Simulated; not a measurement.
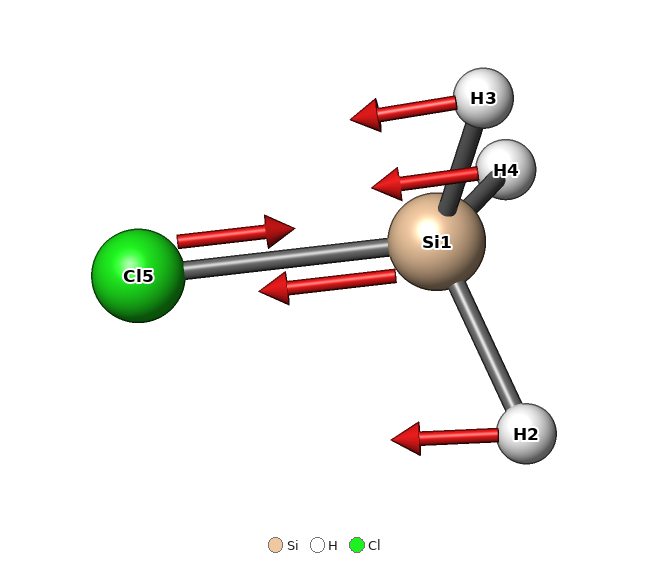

The arrows show one normal mode. Harmonic vibrations computed with RKS PBE0-D4/def2-TZVP at a stationary point of the same level.

Question: What kind of motion is it?

Answer: Mostly Cl–Si stretching.

Question: Estimate its harmonic wavenumber.

Answer: 552 cm⁻¹; it is mode 1 of 9 counted from the lowest.

Timing: the PBE0-D4/def2-TZVP vibrational analysis behind this (5 atoms in its input) needed 12 s (wall time) on 4 threads of Arm Neoverse V1. The host was shared, so the time is rough. The program was a development build.
